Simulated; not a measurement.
# C24H30: what the fields show

The calculation's input:

```
crystal:
  periodic: [false, false, false]
  atoms:
    - {symbol: C, position_ang: [0.000481, -2.901451, 0.046072]}
    - {symbol: C, position_ang: [0.001710, -2.908565, 1.598742]}
    - {symbol: C, position_ang: [-0.001182, -1.444561, -2.071805]}
    - {symbol: C, position_ang: [-1.247291, -0.719140, -2.610581]}
    - {symbol: C, position_ang: [-0.000090, -1.462596, -0.495880]}
    - {symbol: C, position_ang: [-1.242142, -0.717468, 0.057246]}
    - {symbol: C, position_ang: [0.001789, -1.468285, 2.129560]}
    - {symbol: C, position_ang: [-1.242306, -0.718442, 1.624779]}
    - {symbol: C, position_ang: [-1.252779, 0.722319, -2.070750]}
    - {symbol: C, position_ang: [-1.267248, 0.731095, -0.494776]}
    - {symbol: C, position_ang: [-2.512736, 1.450673, 0.048336]}
    - {symbol: C, position_ang: [-1.270021, 0.733404, 2.130709]}
    - {symbol: C, position_ang: [-2.517937, 1.453368, 1.601018]}
    - {symbol: C, position_ang: [1.243912, -0.718702, -2.612323]}
    - {symbol: C, position_ang: [1.242465, -0.717049, 0.055516]}
    - {symbol: C, position_ang: [1.244869, -0.717944, 1.623045]}
    - {symbol: C, position_ang: [1.249654, 0.722749, -2.072490]}
    - {symbol: C, position_ang: [-0.002058, 1.438570, -2.611138]}
    - {symbol: C, position_ang: [1.266321, 0.731517, -0.496542]}
    - {symbol: C, position_ang: [-0.000198, 1.434165, 0.056636]}
    - {symbol: C, position_ang: [1.272688, 0.733926, 2.128944]}
    - {symbol: C, position_ang: [0.000840, 1.435550, 1.624114]}
    - {symbol: C, position_ang: [2.512389, 1.451402, 0.044842]}
    - {symbol: C, position_ang: [2.519500, 1.454519, 1.597516]}
    - {symbol: H, position_ang: [-0.888150, -3.434254, -0.355211]}
    - {symbol: H, position_ang: [0.888557, -3.434115, -0.356618]}
    - {symbol: H, position_ang: [-0.886190, -3.446186, 1.992369]}
    - {symbol: H, position_ang: [0.890496, -3.445769, 1.990938]}
    - {symbol: H, position_ang: [-0.001259, -2.494173, -2.435502]}
    - {symbol: H, position_ang: [-2.176119, -1.255624, -2.331896]}
    - {symbol: H, position_ang: [-1.221829, -0.703920, -3.721445]}
    - {symbol: H, position_ang: [-2.153606, -1.243786, -0.291231]}
    - {symbol: H, position_ang: [0.002549, -1.474813, 3.241475]}
    - {symbol: H, position_ang: [-2.150280, -1.243202, 1.992880]}
    - {symbol: H, position_ang: [-2.162105, 1.246999, -2.433778]}
    - {symbol: H, position_ang: [-3.418848, 0.948498, -0.353319]}
    - {symbol: H, position_ang: [-2.529503, 2.486642, -0.352991]}
    - {symbol: H, position_ang: [-1.274723, 0.736493, 3.242637]}
    - {symbol: H, position_ang: [-3.427063, 0.952066, 1.994117]}
    - {symbol: H, position_ang: [-2.539353, 2.491180, 1.994498]}
    - {symbol: H, position_ang: [1.216870, -0.703500, -3.723150]}
    - {symbol: H, position_ang: [2.173312, -1.254868, -2.334948]}
    - {symbol: H, position_ang: [2.153636, -1.243033, -0.294219]}
    - {symbol: H, position_ang: [2.153574, -1.242327, 1.989876]}
    - {symbol: H, position_ang: [2.158297, 1.247742, -2.436774]}
    - {symbol: H, position_ang: [-0.002815, 1.408728, -3.721997]}
    - {symbol: H, position_ang: [-0.002056, 2.511270, -2.332660]}
    - {symbol: H, position_ang: [-0.000625, 2.486537, -0.292287]}
    - {symbol: H, position_ang: [1.278962, 0.736988, 3.240865]}
    - {symbol: H, position_ang: [0.000894, 2.484406, 1.991823]}
    - {symbol: H, position_ang: [3.418046, 0.949188, -0.357796]}
    - {symbol: H, position_ang: [2.528558, 2.487265, -0.356779]}
    - {symbol: H, position_ang: [3.429459, 0.954001, 1.989674]}
    - {symbol: H, position_ang: [2.540646, 2.492471, 1.990646]}
basis:
  gaussian: {orbitals: def2-TZVP, fitting: {mean_field: def2-universal-jkfit}, initial_orbitals: start.molden}
hamiltonian: {xc: pbe0, dispersion: d4}
scf: {omitted_lower_state_checks: [starts]}
output: {orbitals: {seedname: orbitals}}
```

Run with:

```sh
dft run in.yaml --threads 2 --pin off --events-out ev --progress --plain --max-ram 20480MiB --backend cuda --devices 0, --max-vram 18GiB
```

Geometry: PBE-D4/def2-SVP.

All numbers below come from RKS PBE0-D4/def2-TZVP.

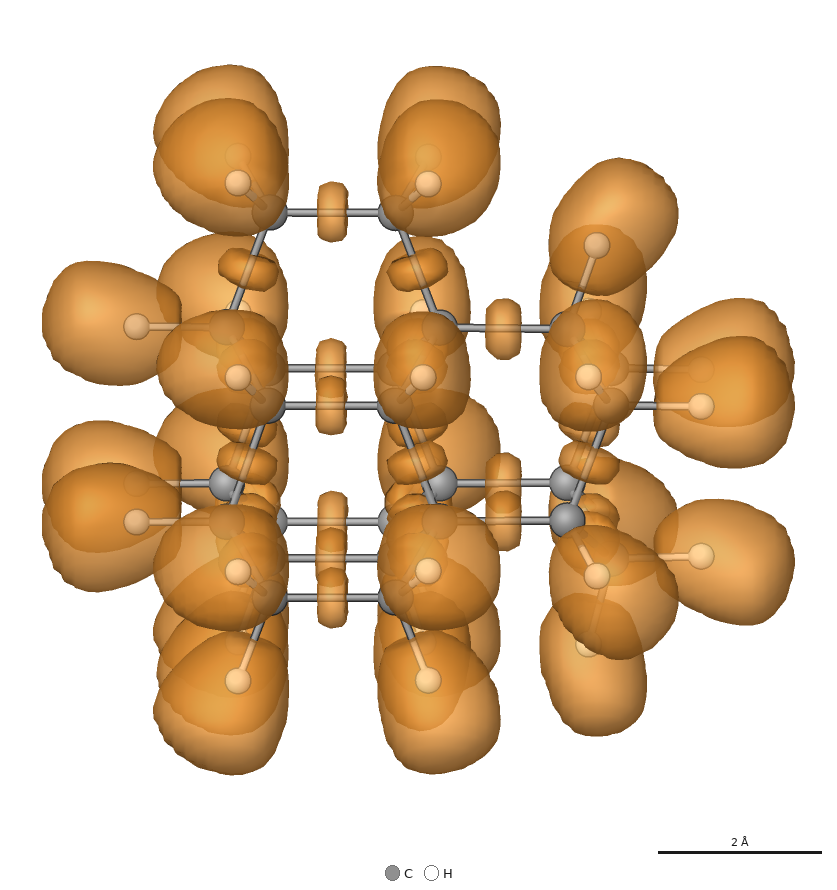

Figure 1. Isosurface of the ELF at 0.85 (orange), seen from one side. Core shells and regions of very low density are left out.

Identify the bonds, lone pairs and shells in this picture.

Answer. The ELF exceeds this value in 33 regions between bonded C–C atoms (shared pairs) and 30 regions around hydrogen nuclei. Along the contacts the grid gives the following. C–C (1.53 Å): the ELF peaks at about 0.95 between the atoms; localised, covalent bonding. C–H (1.11 Å): the ELF climbs to about 1 towards the hydrogen, as it does in any bond to H; an ordinary covalent bond to hydrogen.

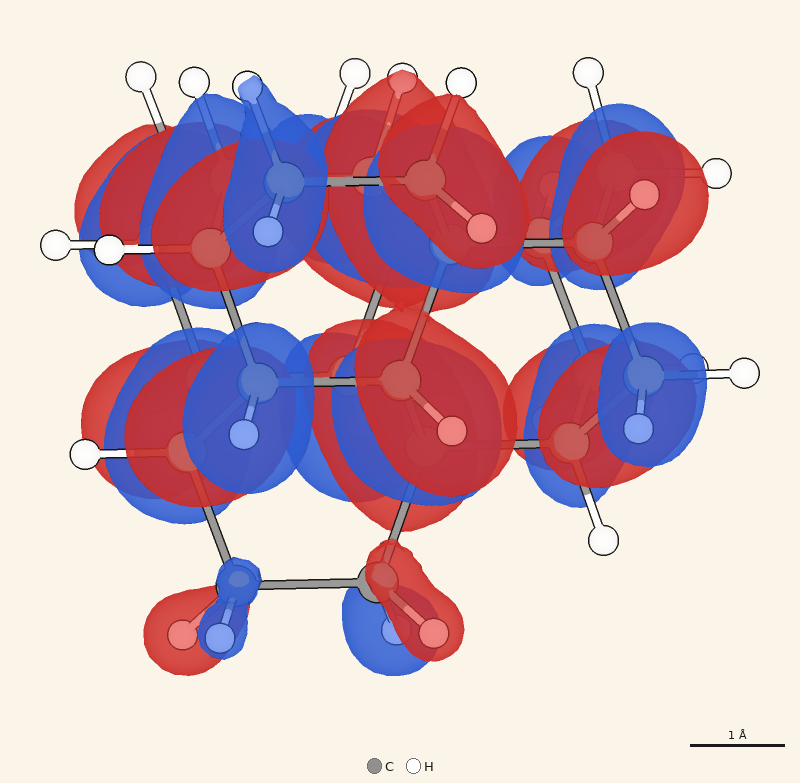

Figure 2. The HOMO at ±0.06 Å⁻³ᐟ² (red and blue are the two phases), seen at a tilt.

Where does this orbital lie, and at what energy?

Answer. No atom holds more than about 10 % of it (Hirshfeld); by element the shares are C 80 % and H 20 %. It is one of a degenerate set, so its orientation is arbitrary. Its energy is −6.72 eV.

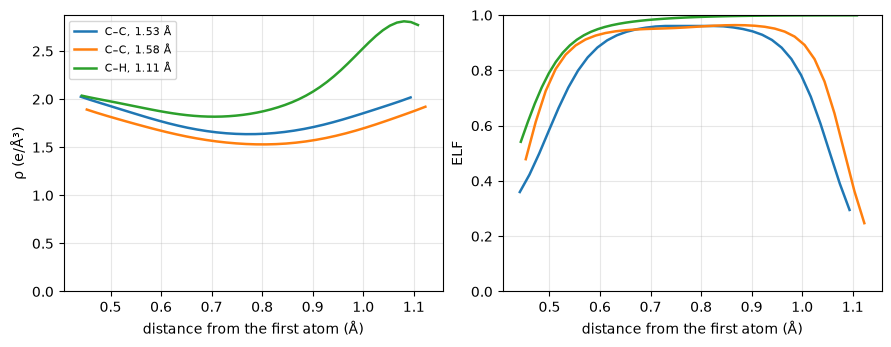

Figure 3. Electron density and electron localisation function along straight lines between neighbouring atoms. The curves leave out the atomic cores.

Compare the contacts.

Answer. C–C (1.53 Å): ρ at the midpoint is about 1.6 e/Å³; the ELF peaks at about 0.95 between the atoms, as expected for a shared electron pair.
C–C (1.58 Å): ρ is about 1.5 e/Å³ halfway; the ELF peaks at about 0.95 between the atoms, as expected for a covalent bond.
C–H (1.11 Å): ρ is about 1.9 e/Å³ halfway; the ELF climbs to about 1 towards the hydrogen: a covalent bond by its length.

Cost: the PBE0-D4/def2-TZVP single point behind this (54 atoms in its input) needed 7.5 s on one NVIDIA H100 GPU, with 2 threads of AMD EPYC 7R13. The host and GPU were shared with other jobs. The program was a development build.
